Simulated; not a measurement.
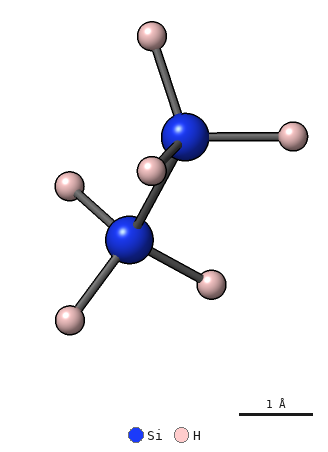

Si2H6, before the relaxation. A ball-and-stick model, seen from a free direction.

These are results of RKS PBE0-D4/def2-TZVP, not measurements.

The input:
```yaml
crystal:
  periodic: [false, false, false]
  atoms:
    - {symbol: Si, position_ang: [1.112754, -0.210715, 0.771176]}
    - {symbol: Si, position_ang: [-1.190173, 0.200534, 0.904824]}
    - {symbol: H, position_ang: [1.820911, 0.897217, 0.072510]}
    - {symbol: H, position_ang: [1.720022, -0.337566, 2.126463]}
    - {symbol: H, position_ang: [1.394875, -1.477310, 0.040937]}
    - {symbol: H, position_ang: [-1.530754, 1.506274, 0.284332]}
    - {symbol: H, position_ang: [-1.610563, 0.252344, 2.334554]}
    - {symbol: H, position_ang: [-1.959972, -0.884785, 0.244941]}
basis:
  gaussian: {orbitals: def2-TZVP}
hamiltonian: {xc: pbe0, dispersion: d4}
relax: {f_tol: 0.005, max_steps: 200}
```

Launched with:
```bash
dft run in.yaml --threads 4 --pin off --events-out ev --progress --plain --max-ram 9574MiB
```

**Where does the relaxation end?**

The largest moves after the best rigid fit, 0.73 Å, are those of H3 and H8. Largest moves by element: H 0.73 Å, Si 0.02 Å. Near-neighbour distances that change, for instance: Si1–Si2 2.343 → 2.339 Å. Among other motions, groups turn about Si1–Si2 by about 60°. The energy falls by 0.047 eV in 14 accepted moves (15 points after the start). Largest force component: 0.24 eV/Å at the start, 0.0011 eV/Å at the end. The line search rejected the trial step at point 11 of the run, counted from 0. The forces were under the threshold at step 3 (counted from 0), but the run went on from there. Cost: 7.5 s on 4 threads of Intel Xeon 6975P-C, on a shared host.

The structure at the end:

```xyz
8

Si    1.1187   -0.2112    0.7765
Si   -1.1794    0.1976    0.9192
H     1.6781    0.4182   -0.4499
H     1.8183    0.3526    1.9621
H     1.3796   -1.6747    0.7215
H    -1.4407    1.6614    0.9649
H    -1.7393   -0.4244    2.1490
H    -1.8782   -0.3736   -0.2634
```

After the run, drawn alike:

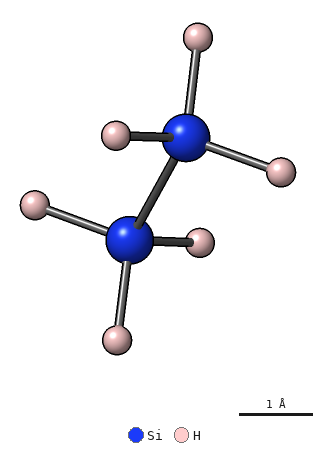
